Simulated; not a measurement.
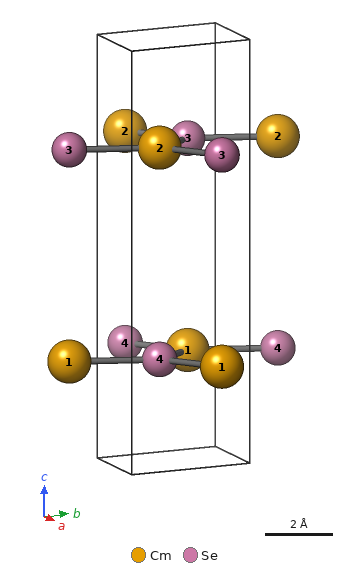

Starting structure of a crystal of CmSe (built on the hBN type) (coarse preliminary run). A ball-and-stick model of the cell of the calculation, seen slightly off an axis.

The calculation used DFT PBEsol, scalar-relativistic, plane waves, PAW.

Input file:
```yaml
crystal:
  lattice:
    - [4.7888652089, 0.0, 0.0]
    - [-2.3944326044, 4.1472789262, 0.0]
    - [0.0, 0.0, 12.7395033244]
  atoms:
    - { symbol: Cm, position: [0.3333333333, 0.6666666667, 0.25], spin: 6.96 }
    - { symbol: Cm, position: [0.6666666667, 0.3333333333, 0.75], spin: 6.96 }
    - { symbol: Se, position: [0.3333333333, 0.6666666667, 0.75] }
    - { symbol: Se, position: [0.6666666667, 0.3333333333, 0.25] }
basis:
  ecutwfc: 420
  ecutrho_ratio: 4
kpoints:
  mp_grid: { grid: [4, 4, 2] }
hamiltonian:
  xc: pbesol
scf:
  occupations: { method: gaussian, width: 0.05 }
  lower_state_search: "off"
output:
  forces: true
  stress: true
  eigenvalues: true
  populations: true
magnetization:
  spin_polarized: true
relax:
  f_tol: 0.04
  max_steps: 40
  cell: { stress_tol: 0.4, fix: [volume] }
checkpoint:
  read: start.run
  write: ck
  compress: false
  write_wavefunctions: false
  write_every: 100000
```

What does the optimiser find from here?

The atoms keep their places relative to the cell (all moves are under 0.005 Å). The drawn cell changes at constant volume: a = b 4.789 → 4.816 Å (+0.6 %), c 12.740 → 12.599 Å (−1.1 %). Near-neighbour distances that change, for instance: Cm1–Se4 2.765 → 2.780 Å. The space group stays P6_3/mmc (No. 194). The energy falls by 1.7 meV per atom in 1 accepted move (2 points after the start). All forces vanish by symmetry, so only the cell relaxes. The pressure goes from −0.11 to −0.44 GPa. The SCF was repeated once at an unchanged geometry on a basis and grid sized afresh for the cell, which shifted the energy by less than 0.05 meV per atom at most. The run may lie on a higher electronic state than the lowest, so the end point isn't shown to be the ground-state structure. The run took roughly 80 core-seconds on a shared host.

History of the run:

| step | E − E(0), meV/atom | pressure, GPa | note |
| --- | --- | --- | --- |
| 0 | 0.00 | -0.11 |  |
| 1 | -1.71 | -0.44 |  |
| 2 | -1.70 | -0.44 | same geometry, new basis |

The structure at the end:

```
Cm Se
1.0
     4.81550    0.00000    0.00000
    -2.40775    4.17035    0.00000
     0.00000    0.00000   12.59896
Cm Se
2 2
Direct
  0.33333 0.66667 0.25000
  0.66667 0.33333 0.75000
  0.33333 0.66667 0.75000
  0.66667 0.33333 0.25000
```

The end point in the same view:

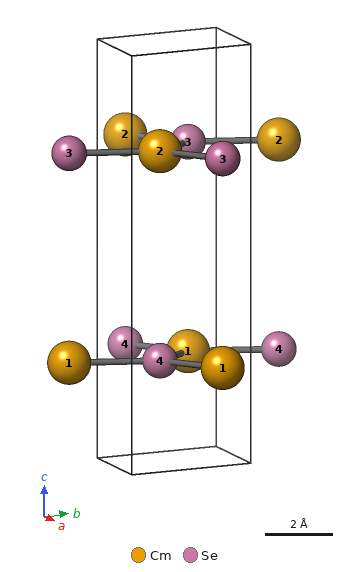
